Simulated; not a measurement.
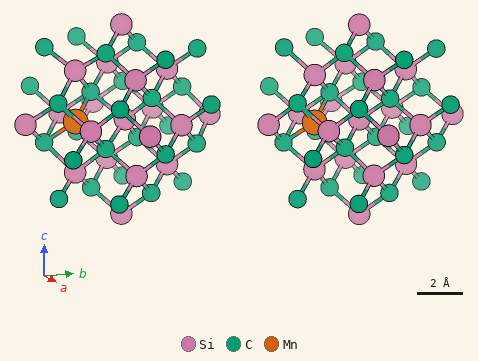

Two geometries of a defect cell of composition Si$_{32}$C$_{32}$Mn (cell charge +3), drawn at one scale. One is the start of a relaxation, the other its converged end. Style: ball-and-stick. Shown: the atoms within 5.0 Å of the atom that moves most (axes of the cell of the calculation (origin shifted)), slightly off an axis.

Method: DFT, PBEsol, PAW, plane waves. (plane-wave cutoff 420 eV; k-point mesh 1 × 1 × 1; mesh shifted by (0.25, 0.25, 0.25); collinear spin; atoms relaxed in a fixed cell; force threshold 0.03 eV/Å; at most 80 steps)

Question: Which geometry has the lower energy?

Answer: The left one is the relaxed one. After 6 geometry steps the energy has fallen by 3.639 eV per cell of the calculation. The largest force component goes from 7 to 0.018 eV/Å. The atom that moves furthest is a Si atom (0.21 Å roughly along +b). Largest moves by element: Si 0.21 Å, C 0.09 Å, Mn 0.05 Å. The lattice vectors keep their values. Among the contacts that change: Si–Si 3.035 → 3.335 Å, Mn–Si 2.117 → 2.334 Å, Mn–Si 2.154 → 2.349 Å, Mn–Si 2.200 → 2.368 Å. Bond angles that change, for instance: C–Si–C 107.0° → 117.8°, C–Si–C 107.9° → 118.2°, C–Si–C 108.9° → 117.2°. Cost: 60 s on 7 threads of Arm Neoverse-V2, peak memory 1.9 GiB.

Limits of the set-up: the cell is charged, on a uniform background, and energies carry no finite-size correction.
